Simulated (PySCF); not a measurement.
Run report: C4H6O, NMR shielding calculation

System: C4H6O (3-butyn-1-ol).
Method: GIAO PBE0/pcSseg-1 NMR shielding, non-relativistic, gas phase (PySCF 2.14.0).

The geometry comes from this level: GFN2-xTB, NEB image 2 of 0 to 8. It belongs to a series of runs on one base structure; here: NEB image 2 of 0 to 8. Figures and captions count atoms from 1; the log counts them from 0 in places.

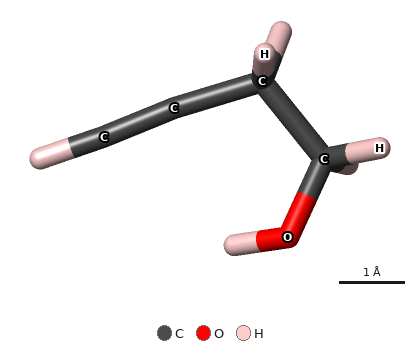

Figure 1. The input geometry (stick view, seen on its broad side).

The input:
```
{"job": {"kind": "nmr", "xc": "PBE0", "basis": "pcSseg-1", "pop": false}, "charge": 0, "multiplicity": 1}
C      2.180000     0.238100     0.369700
C      1.155200    -0.336100     0.136600
C     -0.154000    -0.918400    -0.070600
C     -1.218400     0.184000    -0.283600
O     -0.972800     1.360700     0.440900
H      3.106700     0.690600     0.559700
H     -0.404600    -1.520300     0.806400
H     -0.133600    -1.575800    -0.943300
H     -1.295800     0.411800    -1.357500
H     -2.189200    -0.177200     0.061600
H     -0.068000     1.645200     0.254300
```

The first line tells a small driver script what to run in PySCF; the rest is the geometry in Å.

Launch command:
```bash
OMP_NUM_THREADS=1 python <driver script> task.json out
```

Log:
```
coarse grid: 9152 points
cycle   1  E = -230.7552825700  dE =  6.104e-01  |g| = 6.428e-01  |ddm| = 2.987e+00
cycle   2  E = -230.7043031993  dE =  5.098e-02  |g| = 8.497e-01  |ddm| = 1.327e+00
cycle   3  E = -230.8338492943  dE = -1.295e-01  |g| = 9.570e-02  |ddm| = 8.140e-01
cycle   4  E = -230.8354611236  dE = -1.612e-03  |g| = 4.204e-02  |ddm| = 1.103e-01
cycle   5  E = -230.8357825941  dE = -3.215e-04  |g| = 2.251e-02  |ddm| = 4.195e-02
cycle   6  E = -230.8359024401  dE = -1.198e-04  |g| = 3.294e-03  |ddm| = 1.712e-02
cycle   7  E = -230.8359051101  dE = -2.670e-06  |g| = 3.113e-04  |ddm| = 3.314e-03
final grid: 88272 points
cycle   8  E = -230.8774356394  dE = -2.321e-05  |g| = 8.600e-03  |ddm| = 2.922e-02
cycle   9  E = -230.8774242043  dE =  1.144e-05  |g| = 1.173e-02  |ddm| = 1.446e-02
cycle  10  E = -230.8774503810  dE = -2.618e-05  |g| = 1.420e-03  |ddm| = 8.419e-03
cycle  11  E = -230.8774508055  dE = -4.245e-07  |g| = 4.346e-04  |ddm| = 1.230e-03
cycle  12  E = -230.8774508467  dE = -4.121e-08  |g| = 1.446e-04  |ddm| = 3.916e-04
cycle  13  E = -230.8774508516  dE = -4.851e-09  |g| = 1.907e-05  |ddm| = 1.212e-04
cycle  14  E = -230.8774508516  dE = -7.412e-11  |g| = 6.721e-06  |ddm| = 2.147e-05
```

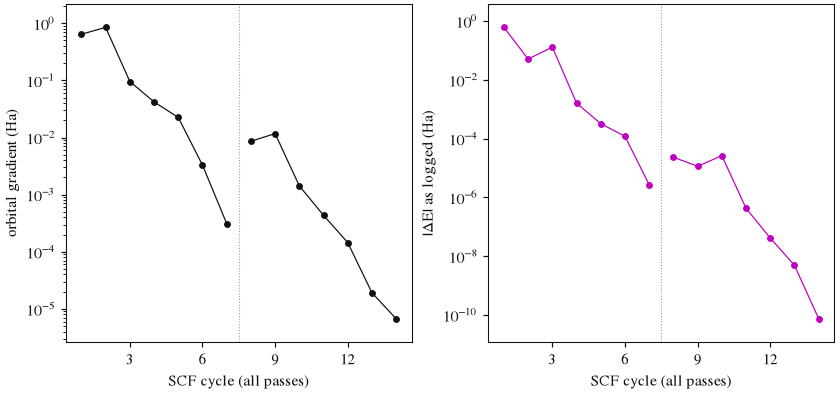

Figure 2. Convergence of the self-consistent field: orbital gradient and size of the energy change against the SCF cycle. The dotted line marks the change from a coarse to the final integration grid. The first 7 cycles use a coarse grid, the final grid takes over at cycle 8, and the field converges after 14 cycles in all.

```
converged SCF energy = -230.8774508516

GIAO shielding tensors (ppm)
atom      isotropic    diamagn.    paramagn.     s11        s22        s33       span
  0 C      106.562     256.776    -150.214     27.061     38.382    254.243    227.182
  1 C      102.377     264.734    -162.357      4.742      9.854    292.534    287.792
  2 C      163.434     249.878     -86.444    141.685    172.635    175.983     34.298
  3 C      127.159     241.608    -114.449    103.075    116.483    161.921     58.846
  4 O      304.588     389.792     -85.204    271.375    289.052    353.336     81.961
  5 H       30.177      33.477      -3.300     24.793     25.163     40.574     15.781
  6 H       28.879      28.488       0.392     23.589     27.796     35.253     11.664
  7 H       29.487      28.306       1.181     24.724     27.732     36.006     11.282
  8 H       27.934      28.921      -0.986     22.282     27.302     34.220     11.938
  9 H       27.938      28.132      -0.194     23.894     27.115     32.805      8.912
 10 H       30.056      32.565      -2.509     19.942     29.109     41.116     21.174
```

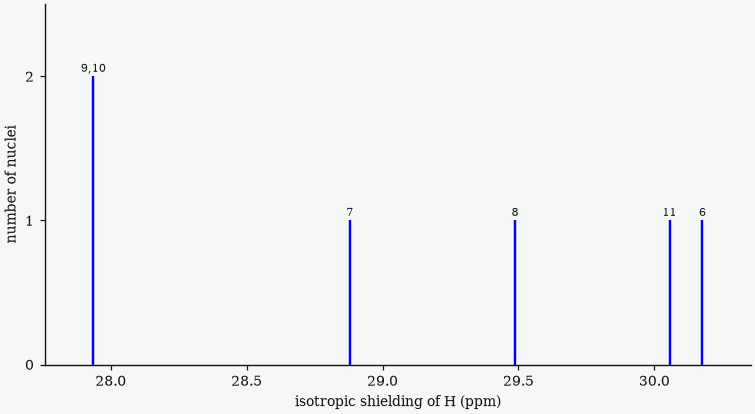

Figure 3. Isotropic shieldings of the hydrogen nuclei in this fixed geometry, labelled by atom number; shielding grows to the right, so chemical shift grows to the left. The least shielded is H9 (27.9 ppm), the most shielded H6 (30.2 ppm).

Summary:

```csv
quantity,value
outcome,converged
total energy,−230.877451 hartree
HOMO,−7.67 eV
LUMO,0.81 eV
dipole moment,1.52 D
"isotropic shielding, C",102.4 to 163.4 ppm
"isotropic shielding, O",304.6 ppm
"isotropic shielding, H",27.9 to 30.2 ppm
hardware,"1 CPU thread, shared host"
wall time,19 s
peak memory,0.55 GiB
```

Hardware: one thread of Intel Xeon at 2.5 GHz. The machine was shared with other jobs.
